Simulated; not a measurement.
# GePt (model cell, started as wurtzite): phonons and vibrational spectra, part 2 of 2

Wanted: phonon frequencies of GePt (model cell, started as wurtzite) and what follows from them.

DFT PBE, scalar-relativistic, plane waves, PAW.

So far. Step 3 (Relaxing to small forces for the phonons): The largest force component left is 0.44 meV/Å and the pressure is 0.001 GPa, within the tolerances set. The cell now holds 22.32 Å³/atom. The relaxed cell has a = 3.928, c = 6.681 Å (conventional setting).

The structure was built from a prototype and need not be the compound's stable phase.

### Step 4. Linear response at the zone centre

The zone centre comes first: it holds the modes that light can see, as far as symmetry allows. No field response is asked, since the mesh shows no gap.

File input.yaml:

```yaml
crystal:
  lattice:
    - [3.9283139825, 2.8143e-06, 0.0]
    - [-1.9641594285, 3.4020182958, 0.0]
    - [0.0, 0.0, 6.680801802]
  atoms:
    - { symbol: Pt, position: [0.3333333333, 0.6666666667, 0.0037945852] }
    - { symbol: Pt, position: [0.6666666667, 0.3333333333, 0.5037945852] }
    - { symbol: Ge, position: [0.3333333333, 0.6666666667, 0.3712054148] }
    - { symbol: Ge, position: [0.6666666667, 0.3333333333, 0.8712054148] }
kpoints:
  mp_grid: { grid: [12, 12, 6] }
hamiltonian:
  xc: pbe
scf:
  occupations: { method: methfessel_paxton, width: 0.2 }
output:
  eigenvalues: true
phonons:
  method: dfpt
```

Launch:

```sh
$ dft run input.yaml --threads 4 --pin off --max-ram 7168MiB --backend cpu --events-out ev --progress --plain --runs-dir out
```

Numbers of over 12 decimals in the logs are rounded to 6 here.

The program printed:

```text
[...]
Crystal: 4 atoms, lattice volume = 89.284 Å³
Basis set: ecut = 420 eV, 1763 PW (Γ), exchange–correlation on 54×54×96 points (8 copies of the dense FFT grid, shifted against one another)
Bands: 39, of which v1, the nominal top of the filled ones, is band 32 counted from 1 (31 counted from 0)
Symmetry: 12 space group operations
k-points: 242 of 864 (irreducible under 2 space group operations, time reversal used)
[...]
SCF iter   1: F=—  HF=-33636.782124 eV  |F-HF|=—  |Δ(HF+E_count)|=         —  Δρ=2.43e-3  dr2=1.55e-3  ethr=1.77e-3  ⟨swp⟩=5.2  Hψ=33521  notcnv=0
[...]
SCF iter   9: F=-33636.784528 eV  HF=-33636.784528 eV  |F-HF|=0.00e0  |Δ(HF+E_count)|=  4.37e-11  S|Δr|=    0.00e0  Δρ=6.20e-8  dr2=2.99e-12  ethr=1.00e-12  ⟨swp⟩=9.7  Hψ=42048  notcnv=0
SCF 1 converged in 9 iterations: F = -33636.784528 eV  dr2 = 2.99e-12
[...]
DFPT response loops at Γ: preconditioner auto → Kerker (q_TF=auto, 2.581 Å⁻¹) (partly filled bands, converged f_vac=0.045); β = 1.00, the filter's whole step (`scf.mixing.beta` (0.50) is not read by the response loops under this deck's `scf.mixing.preconditioner`; to damp them name `kerker` or `kerker_dos`, under which they read `scf.mixing.beta`, and type it under 1.00, their step now; both keys bind the ground state too); Broyden in place of MSR1
SCF converged after 9 iterations
[...]
Free energy (F): -33636.784528 eV
[...]
Internal energy: -33636.783991 eV  (E = F + TS)
E sigma→0 (E₀):  -33636.784394 eV
Entropy (-TS):   -0.000536 eV (-0.134 meV/atom)
Fermi energy:    11.310274 eV
Step filling:    the computed levels leave a gap of 0.0000 eV = 0.0 smearing widths at the electron count; against every level under it full and every level over it empty, smearing changes F+E_penalty+E_count by -0.577 meV and its σ→0 estimate by -0.443 meV
[...]
--- Band table (eV; the first three rows and the last of 242) ---
  k-point 0: bands = [... 28 lower, 8.6006, 8.6006, 8.8891, 14.6499, 14.6499, 15.6531, 16.4842, 16.8423, ... 3 higher]
  k-point 1: bands = [... 28 lower, 8.5859, 8.5859, 9.3560, 14.7570, 14.7570, 14.8329, 16.7830, 16.7830, ... 3 higher]
  k-point 2: bands = [... 28 lower, 8.5367, 8.5367, 10.4649, 13.4245, 15.0725, 15.0725, 16.1861, 16.1861, ... 3 higher]
  k-point 241: bands = [... 28 lower, 8.8292, 8.8292, 9.9529, 9.9529, 11.7126, 11.7126, 13.1596, 13.1596, ... 3 higher]
--- Phonons (Γ-DFPT): 4 representative perturbations + reference, on 242 of 864 k-points (Σ response iterations 14) ---
  k mesh reduced under 2 symmetry operations, with k and −k counted as one. Each operation leaves every solved perturbation unchanged. A smaller set is not used because it would not reduce the number of displacements times k-points to solve
  ASR residual: 9.565e-5 → 0.000e0 eV/Å²; symmetrization residual: 3.069e-4 eV/Å²
  ASR residual per site (eV/Å²): 6.25e-5 6.25e-5 9.56e-5 9.56e-5
  Γ frequencies (cm⁻¹): 0.00 0.00 0.00 11.00 11.00 113.27 202.96 209.80 209.80 216.01 216.01 221.96
  non-analytic LO–TO correction: not included (Born effective charges unavailable; polar crystals: no LO–TO splitting at Γ)
```

Elapsed: 2.2 min, on 4 threads of Arm Neoverse V1, shared host; peak memory 2.5 GiB.

This step gave:

```
sum-rule residual before enforcement                    : 9.56e-5 eV/Å²
point group                                             : 6mm
highest optical mode at the zone centre (no LO-TO term) : 222.0 cm⁻¹
lowest optical zone-centre mode                         : 11 cm⁻¹
```

Patterns of degenerate modes are one choice out of their space. The modes at Γ (shares of kinetic energy by element, %):

| mode | frequency (cm⁻¹) | symmetry | Pt % | Ge % |
| --- | --- | --- | --- | --- |
| 1 | 0.0 | acoustic | 73 | 27 |
| 2 | 0.0 | acoustic | 73 | 27 |
| 3 | 0.0 | acoustic | 73 | 27 |
| 4 | 11.0 | E2 | 71 | 29 |
| 5 | 11.0 | E2 | 71 | 29 |
| 6 | 113.3 | B1 | 92 | 8 |
| 7 | 203.0 | B1 | 8 | 92 |
| 8 | 209.8 | E2 | 29 | 71 |
| 9 | 209.8 | E2 | 29 | 71 |
| 10 | 216.0 | E1 | 27 | 73 |
| 11 | 216.0 | E1 | 27 | 73 |
| 12 | 222.0 | A1 | 27 | 73 |

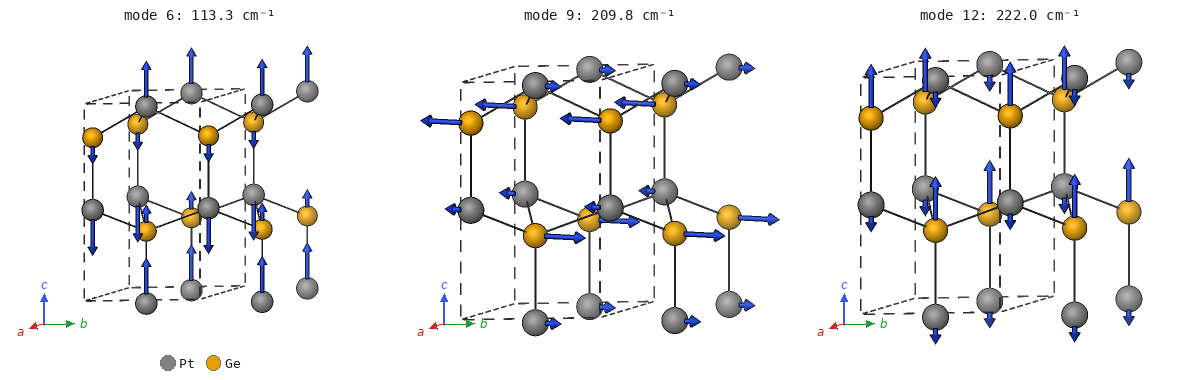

Displacement patterns of modes 6, 9 and 12 at Γ; arrows are exaggerated. 2×2×1 cells are drawn. Some periodic images of atoms are drawn too.

Before it was imposed, the acoustic sum rule was missed by 9.6e-5 eV/Å². Small misses are needed for a sound result but don't prove that mesh and cutoff are converged. The lowest optical mode is real, 11.0 cm⁻¹.

### Step 5. Response at finite wavevector

Stability and thermal properties need the whole zone. Linear response on a 2×2×2 q mesh gives force constants as far as a supercell of that size would.

input.yaml: that of step 4 with these lines changed.

```diff
@@ -20 +20,9 @@
   method: dfpt
+  qmesh: [2, 2, 2]
+  temperatures: { t_max: 1000, t_step: 50 }
+  qpath:
+    path:
+      - [[0.0, 0.0, 0.0], [0.5, 0.0, 0.0], [0.33333333, 0.33333333, 0.0], [0.0, 0.0, 0.0], [0.0, 0.0, 0.5], [0.5, 0.0, 0.5], [0.33333333, 0.33333333, 0.5], [0.0, 0.0, 0.5]]
+      - [[0.5, 0.0, 0.5], [0.5, 0.0, 0.0]]
+      - [[0.33333333, 0.33333333, 0.5], [0.33333333, 0.33333333, 0.0]]
+    npoints: 10
```

The program printed:

```text
Warning: phonons: the dynamical matrix that this run interpolates holds no multipole term above the dipole-dipole one, and a site of this crystal is no centre of inversion, so its interpolated transverse optical and acoustic branches and sound speeds can stay off near Gamma, and the density of states and the thermodynamics with them. What a run solves at a wave vector of phonons.qpoints, Gamma apart, where the deck admits one, is free of this, and under fd what a larger phonons.supercell samples
[...]
Crystal: 4 atoms, lattice volume = 89.284 Å³
Basis set: ecut = 420 eV, 1763 PW (Γ), exchange–correlation on 54×54×96 points (8 copies of the dense FFT grid, shifted against one another)
Bands: 39, of which v1, the nominal top of the filled ones, is band 32 counted from 1 (31 counted from 0)
Symmetry: 12 space group operations
k-points: 76 of 864 (time reversal used)
[...]
SCF iter   1: F=—  HF=-33636.782106 eV  |F-HF|=—  |Δ(HF+E_count)|=         —  Δρ=2.43e-3  dr2=1.54e-3  ethr=1.77e-3  ⟨swp⟩=5.2  Hψ=10506  notcnv=0
[...]
SCF iter   9: F=-33636.784528 eV  HF=-33636.784528 eV  |F-HF|=2.18e-11  |Δ(HF+E_count)|=  2.91e-11  S|Δr|=    0.00e0  Δρ=6.27e-8  dr2=3.11e-12  ethr=1.00e-12  ⟨swp⟩=9.7  Hψ=13431  notcnv=0
SCF 1 converged in 9 iterations: F = -33636.784528 eV  dr2 = 3.11e-12
[...]
SCF iter   6: F=-33636.784528 eV  HF=-33636.784528 eV  |F-HF|=7.28e-12  |Δ(HF+E_count)|=  1.46e-11  S|Δr|=    0.00e0  Δρ=8.71e-9  dr2=7.28e-14  ethr=1.00e-12  ⟨swp⟩=2.5  Hψ=6046  notcnv=0
SCF 2 converged in 6 iterations: F = -33636.784528 eV  dr2 = 7.28e-14
[...]
phonons: the bands overlap, so this run is a metal and interpolates without the dipole-dipole term. If the crystal is really an insulator or semiconductor, its LO-TO splitting is missing
NSCF: frozen V_eff on 76 k-points
WARN: eigensolver did not converge (k=3): 1 band(s) unlocked after 20 sweeps at ethr=1.84e-12 eV (storage-precision floor; scheduled 1.00e-12 eV) (lowest unlocked band 38, counted from 0; max residual 5.72e-6 eV among the unlocked bands, 5.72e-6 eV over every band; other slots of this pass that fall short are told together in one closing line; warning suppressed until the next SCF loop or pass starts)
[...]
DFPT response loops at q = (0, 0, 0) (fractional): preconditioner auto → Kerker (q_TF=auto, 2.581 Å⁻¹) (partly filled bands, converged f_vac=0.045); β = 1.00, the filter's whole step (`scf.mixing.beta` (0.50) is not read by the response loops under this deck's `scf.mixing.preconditioner`; to damp them name `kerker` or `kerker_dos`, under which they read `scf.mixing.beta`, and type it under 1.00, their step now; both keys bind the ground state too); Broyden in place of MSR1
[...]
SCF converged after 9 iterations
[...]
Free energy (F): -33636.784528 eV
[...]
Internal energy: -33636.783991 eV  (E = F + TS)
E sigma→0 (E₀):  -33636.784394 eV
Entropy (-TS):   -0.000536 eV (-0.134 meV/atom)
Fermi energy:    11.310274 eV
[...]
--- Band table (eV; the first three rows and the last of 76) ---
  k-point 0: bands = [... 28 lower, 8.6006, 8.6006, 8.8891, 14.6499, 14.6499, 15.6531, 16.4842, 16.8423, ... 3 higher]
  k-point 1: bands = [... 28 lower, 8.5859, 8.5859, 9.3560, 14.7570, 14.7570, 14.8329, 16.7830, 16.7830, ... 3 higher]
  k-point 2: bands = [... 28 lower, 8.5367, 8.5367, 10.4649, 13.4245, 15.0725, 15.0725, 16.1861, 16.1861, ... 3 higher]
  k-point 75: bands = [... 28 lower, 8.8407, 8.8407, 9.8261, 9.8261, 10.9516, 10.9516, 13.2772, 13.2772, ... 3 higher]
--- Phonons (Γ-DFPT): 4 representative perturbations + reference (Σ response iterations 14) ---
  ASR residual: 6.990e-5 → 0.000e0 eV/Å²; symmetrization residual: 2.665e-5 eV/Å²
  ASR residual per site (eV/Å²): 6.99e-5 6.99e-5 5.10e-5 5.10e-5
[...]
--- Phonons (arbitrary-q DFPT): 4 irreducible q on the 2×2×2 mesh ---
  q = [0.0000, 0.0000, 0.0000] (star 1, of the zone-centre solve; hermiticity 5.20e-6, symmetrization 2.38e-7): -0.00 -0.00 0.00 11.01 11.01 113.27 202.96 209.80 209.80 216.00 216.00 221.96
  q = [0.0000, 0.0000, -0.5000] (star 1, 4 solved perturbations in 1072 linear systems a pass and spin channel, the states on 436 of 864 k-point pairs; hermiticity 1.98e-6, symmetrization 1.25e-6): 8.60 8.60 8.60 8.60 76.89 76.89 213.62 213.62 213.62 213.62 220.43 220.43
[...]
sum rule: each row above includes the acoustic sum rule's correction from the zone centre's row sums; it moved no ω² by more than (0.44 cm⁻¹)²
  mesh force constants: q→R imaginary residual 8.64e-18; ASR residual 6.990e-5 → 0.000e0 eV/Å²; symmetrization residual 2.683e-15 eV/Å²
  interpolated dispersion: 93 rows × 12 modes
  density of states and harmonic sums: on the 18×18×10 q-mesh, interpolated from the force constants of a 2×2×2 supercell (no non-analytic term)
  largest difference from the sums on the solved wave vectors: F 5.87e-2 eV, S 8.26e-5 and C_V 1.31e-5 eV/K
  zero-point energy: 0.093745 eV/cell   skipped modes (ω ≤ 0): 363, of them read as no rigid motion or as one in doubt: 360 (1.722e0 modes/cell left out, lowest -26.34 cm⁻¹)   left out of the sums: 1.44e-1 of the cell's modes: C_V's classical limit lies that fraction below 3 k_B per atom; for a crystal, a wire or a layer, F and S can be off by more, and a phonons.interpolated_qmesh denser along its periods is the remedy for the sampling
```

Run time: 13 min. Hardware: 4 threads; peak memory 3.4 GiB.

Numbers from this step:

```
sum-rule residual before enforcement                    : 6.99e-5 eV/Å²
lowest frequency on the path                            : -26.47 cm⁻¹
highest frequency on the path or at a solved wavevector : 222.8 cm⁻¹
lowest optical zone-centre mode                         : 11.01 cm⁻¹
lowest mode on the q mesh (acoustic modes at Γ apart)   : -21.76 cm⁻¹
```

Frequencies (cm⁻¹) solved at each irreducible wavevector; negative means imaginary. Frequencies by wavevector, by row:

```
q in reciprocal lattice units  star  mode 1  mode 2  mode 3  mode 4  mode 10  mode 11  mode 12
                        0 0 0     1       0       0       0      11      216      216      222
                     0 0 -0.5     1     8.6     8.6     8.6     8.6    213.6    220.4    220.4
                     0 -0.5 0     3   -21.8   -19.9    15.2    17.9    211.2      212    215.3
                  0 -0.5 -0.5     3    -5.6    -5.6    11.9    11.9    207.1    213.1    213.1
```

Interpolated from a 2×2×2 q mesh, rough between the solved points. Phonon branches along the path, in cm⁻¹:

```
    point  branch 1  branch 2  branch 3  branch 4  branch 9  branch 10  branch 11  branch 12
        Γ         0         0         0        11       210        216        216        222
        M       -22       -20        15        18       211        211        212        215
        K       -18       -18        34        42       207        207        212        222
        Γ         0         0         0        11       210        216        216        222
        A         9         9         9         9       214        214        220        220
        L        -6        -6        12        12       207        207        213        213
        H       -21       -21        39        39       207        207        216        216
        A         9         9         9         9       214        214        220        220
jump to L        -6        -6        12        12       207        207        213        213
        M       -22       -20        15        18       211        211        212        215
jump to H       -21       -21        39        39       207        207        216        216
        K       -18       -18        34        42       207        207        212        222
```

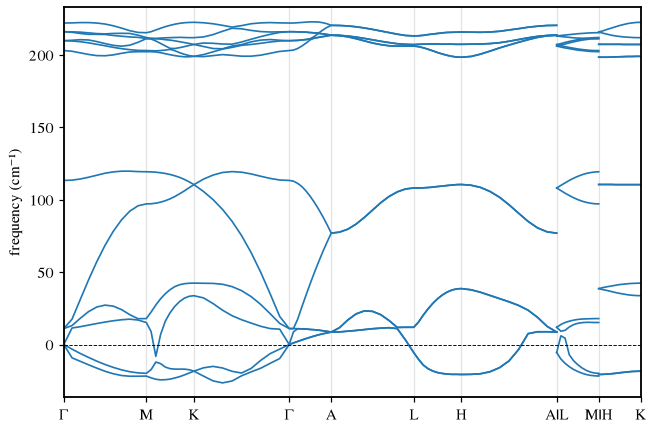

Phonon branches along the path.

The phonon density of states has structure finer than the step of the table below, so its rows give means over 10 cm⁻¹, whole bins alone (the curve runs from -27 to 223 cm⁻¹). Peaks (cm⁻¹: height): -17.0: 0.158, 15.0: 0.0893, 117.0: 0.0814, 207.0: 0.436, 215.0: 0.322.

Tetrahedra on a 18×18×10 mesh, mean over bins of 2 cm-1. Interpolated from a 2×2×2 q mesh, rough between the solved points. Phonon density of states against wavenumber; means over each step:

```
wavenumber (cm⁻¹)  phonon density of states (1/cm⁻¹/cell)
              -20                                   0.104
              -10                                  0.0539
                0                                  0.0208
               10                                  0.0473
               20                                  0.0678
               30                                  0.0721
               40                                  0.0336
               50                                 0.00313
               60                                 0.00513
               70                                 0.00821
               80                                  0.0134
               90                                  0.0241
              100                                  0.0472
              110                                  0.0593
              120                                  0.0364
              130                                       0
              140                                       0
              150                                       0
              160                                       0
              170                                       0
              180                                       0
              190                                       0
              200                                   0.136
              210                                   0.316
```

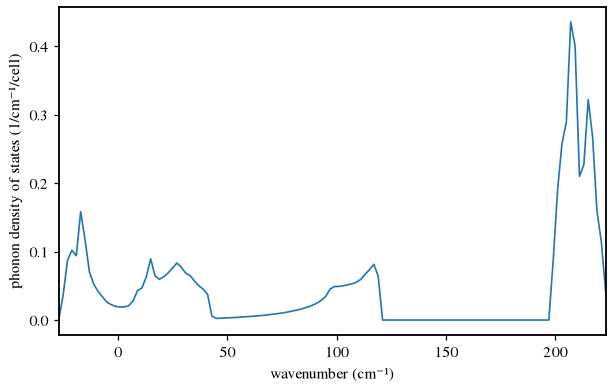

Phonon density of states, plotted against wavenumber.

The partial phonon density of states has structure finer than the step of the table below, so its rows give means over 10 cm⁻¹, whole bins alone (the curve runs from -36.5 to 239 cm⁻¹). Peaks (cm⁻¹: height): Ge -17.4: 0.0408, 208.2: 0.272; Pt -17.4: 0.0839, 26.0: 0.0553, 116.2: 0.0711, 208.2: 0.0987.

Phonopy on the run's constants, 17x17x9 mesh, Gaussian sigma 2.0 cm-1. Interpolated from a 2×2×2 q mesh, rough between the solved points. Table of partial phonon density of states by wavenumber; means over each step; values in 1/cm⁻¹/cell:

| wavenumber (cm⁻¹) | Ge | Pt |
| --- | --- | --- |
| -30 | 0.00291 | 0.00543 |
| -20 | 0.0325 | 0.0647 |
| -10 | 0.0184 | 0.0401 |
| 0 | 0.00461 | 0.0108 |
| 10 | 0.0150 | 0.0357 |
| 20 | 0.0198 | 0.0474 |
| 30 | 0.0200 | 0.0500 |
| 40 | 0.00938 | 0.0259 |
| 50 | 8.4e-4 | 0.00269 |
| 60 | 0.00118 | 0.00417 |
| 70 | 0.00168 | 0.00672 |
| 80 | 0.00234 | 0.0109 |
| 90 | 0.00354 | 0.0209 |
| 100 | 0.00505 | 0.0412 |
| 110 | 0.00368 | 0.0557 |
| 120 | 8.0e-4 | 0.0359 |
| 130 | 0 | 3.1e-5 |
| 140 | 0 | 0 |
| 150 | 0 | 0 |
| 160 | 0 | 0 |
| 170 | 0 | 0 |
| 180 | 0 | 0 |
| 190 | 7.1e-4 | 1.1e-4 |
| 200 | 0.114 | 0.0289 |
| 210 | 0.230 | 0.0787 |
| 220 | 0.112 | 0.0336 |
| 230 | 0.00167 | 5.3e-4 |

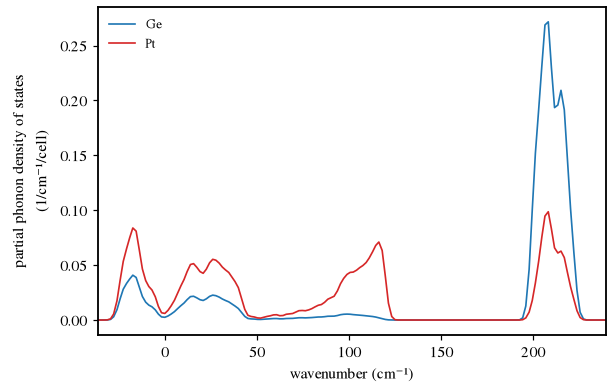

Partial phonon density of states against wavenumber.

Symmetry leaves 4 wavevectors to solve. The lowest mode among them, the acoustic zeros apart, lies at q = (0, -0.5, 0) and is imaginary, 21.8i cm⁻¹, so the energy falls along it. Between them the interpolated path dips to 26i cm⁻¹.

### Step 6. Another isotope

An isotope changes the mass and not the force constants, so no new electronic calculation is needed; the shifts show which modes move this element.

The same force constants with the mass of Ge changed from 72.630 to 75.921 u (phonopy, no LO-TO term). Both lists are sorted by frequency; levels can cross, so a row need not hold one and the same mode. Modes under 3 cm⁻¹ are left out. Isotope shifts, by row, the first 40 of 45 rows:

| q | rank | natural mass (cm⁻¹) | changed mass (cm⁻¹) |
| --- | --- | --- | --- |
| 0 0 0 | 4 | 11.01 | 10.94 |
| 0 0 0 | 5 | 11.01 | 10.94 |
| 0 0 0 | 6 | 113.3 | 113 |
| 0 0 0 | 7 | 203 | 198.9 |
| 0 0 0 | 8 | 209.8 | 206.6 |
| 0 0 0 | 9 | 209.8 | 206.6 |
| 0 0 0 | 10 | 216 | 212.6 |
| 0 0 0 | 11 | 216 | 212.6 |
| 0 0 0 | 12 | 222 | 218.4 |
| 0 0 -0.5 | 1 | 8.6 | 8.54 |
| 0 0 -0.5 | 2 | 8.6 | 8.54 |
| 0 0 -0.5 | 3 | 8.6 | 8.54 |
| 0 0 -0.5 | 4 | 8.6 | 8.54 |
| 0 0 -0.5 | 5 | 76.89 | 76.55 |
| 0 0 -0.5 | 6 | 76.89 | 76.55 |
| 0 0 -0.5 | 7 | 213.6 | 210.3 |
| 0 0 -0.5 | 8 | 213.6 | 210.3 |
| 0 0 -0.5 | 9 | 213.6 | 210.3 |
| 0 0 -0.5 | 10 | 213.6 | 210.3 |
| 0 0 -0.5 | 11 | 220.4 | 216.6 |
| 0 0 -0.5 | 12 | 220.4 | 216.6 |
| 0 -0.5 0 | 1 | -21.76 | -21.58 |
| 0 -0.5 0 | 2 | -19.9 | -19.75 |
| 0 -0.5 0 | 3 | 15.2 | 15.1 |
| 0 -0.5 0 | 4 | 17.88 | 17.76 |
| 0 -0.5 0 | 5 | 97.11 | 96.86 |
| 0 -0.5 0 | 6 | 119.3 | 119.3 |
| 0 -0.5 0 | 7 | 202.2 | 199.4 |
| 0 -0.5 0 | 8 | 203 | 200 |
| 0 -0.5 0 | 9 | 211.2 | 206.7 |
| 0 -0.5 0 | 10 | 211.2 | 207.7 |
| 0 -0.5 0 | 11 | 212 | 208.7 |
| 0 -0.5 0 | 12 | 215.3 | 211.4 |
| 0 -0.5 -0.5 | 1 | -5.58 | -5.54 |
| 0 -0.5 -0.5 | 2 | -5.58 | -5.54 |
| 0 -0.5 -0.5 | 3 | 11.91 | 11.83 |
| 0 -0.5 -0.5 | 4 | 11.91 | 11.83 |
| 0 -0.5 -0.5 | 5 | 108.1 | 107.9 |
| 0 -0.5 -0.5 | 6 | 108.1 | 107.9 |
| 0 -0.5 -0.5 | 7 | 206.1 | 202.9 |

A mode of this element alone would shift by -2.19 %. The highest zone-centre frequency without the field goes from 222.0 to 218.4 cm⁻¹ (-1.6 %).

### Step 7. Results

```yaml
space_group_after_relaxation_within_0p01_a: P6_3mc
volume_per_atom: 22.3 Å³
electronic_character: no gap on this mesh
highest_optical_mode_at_the_zone_centre_no_lo_to_term: 222 cm⁻¹
lowest_optical_zone_centre_mode: 11.0 cm⁻¹
lowest_mode_on_the_q_mesh_acoustic_modes_at_gamma_apart: -21.8 cm⁻¹
highest_frequency_on_the_path_or_at_a_solved_wavevector: 223 cm⁻¹
imaginary_modes_on_the_2x2x2_q_mesh: yes
```

What this shows: Modes are clearly imaginary (beyond 10i cm⁻¹) at 1 of the 4 irreducible wavevectors, most at q = (0, -0.5, 0) (21.8i cm⁻¹), so this structure is not a minimum of the energy. The optical modes at Γ span 11 to 222 cm⁻¹. The highest mode in this list at Γ, 222.0 cm⁻¹, is mostly motion of Ge (73 % of the kinetic energy). The q mesh stands for a supercell only 7.9 Å across, so branches between the solved wavevectors are rough. With no gap, or one that is small against the smearing, the frequencies hang on the k mesh and the smearing, most of all near Kohn anomalies. An optical mode within 15 cm⁻¹ of zero is at the mercy of small errors in the force constants, and even its sign is uncertain. Spin-orbit coupling is left out, which can matter for the heavy elements here. A phonon run warned that its eigensolver left some bands unconverged in a pass. The starting cell was built on a prototype and not taken from a measurement, so the phase need not exist. These are harmonic frequencies at zero temperature: anharmonic shifts, linewidths and thermal expansion are left out.

[Logs are printed without paths, hosts, clocks, repeated set-up lines and the standing remarks that a program may print on its own settings, such as how far it seeks lower states.]

[Hosts, paths, dates, database ids (printed as entryN), source tags and the programs' standing remarks are cut or masked in the printed files.]
